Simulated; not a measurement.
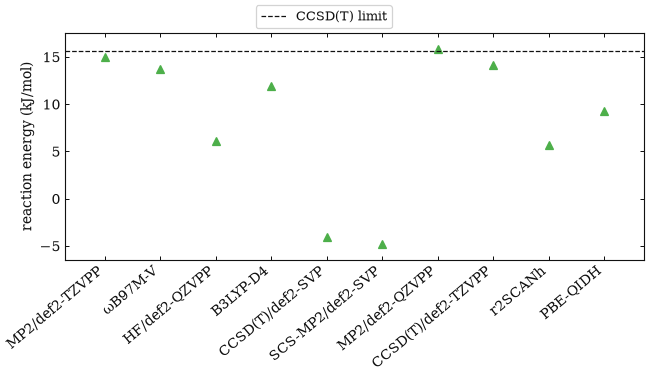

Electronic reaction energy of CH₃FOSi (CO[Si]F) [singlet] + GeN₄H₈ ([NH2][Ge]([NH2])([NH2])[NH2]) → CH₅NOSi (CO[Si]N) [singlet] + GeN₃H₆F ([NH2][Ge]([NH2])([NH2])[F]) (SMILES in brackets) at several levels (functionals in def2-TZVPP unless a basis is named), isolated molecules at PBE0-D4 triple-zeta geometries, minima by their frequencies, no zero-point or thermal terms. The line is frozen-core CCSD(T) at the basis limit (MP2 extrapolated from triple and quadruple zeta, plus CCSD(T) less MP2 in a smaller set). PBE-QIDH holds a correlation term that converges slowly with the basis, so part of the distance to the limit is basis error. No dispersion term is added to r2SCANh and PBE-QIDH. The distance of MP2/def2-TZVPP, CCSD(T)/def2-SVP, SCS-MP2/def2-SVP, MP2/def2-QZVPP and CCSD(T)/def2-TZVPP to the limit includes basis error.

What do zero-point energy and temperature add?

Zero-point change 0.8 kJ/mol; at 298.15 K and 1 bar the CCSD(T) limit plus thermal terms gives an enthalpy of reaction of 15.9 and a free energy of 16.8 kJ/mol (harmonic PBE0-D4 modes, ideal gas).

Give the values.

```tsv
level	kJ/mol	less CCSD(T) limit
MP2/def2-TZVPP	15.0	−0.7
ωB97M-V	13.7	−1.9
HF/def2-QZVPP	6.1	−9.5
B3LYP-D4	11.9	−3.7
CCSD(T)/def2-SVP	−4.1	−19.7
SCS-MP2/def2-SVP	−4.8	−20.4
MP2/def2-QZVPP	15.8	0.2
CCSD(T)/def2-TZVPP	14.2	−1.5
r2SCANh	5.6	−10.0
PBE-QIDH	9.3	−6.3
CCSD(T) limit	15.6	0.0
```

Caveats: no scalar relativity up to krypton; outer-core shells are correlated without core-valence functions, which makes the correlated values less sure; one conformer of each flexible molecule.
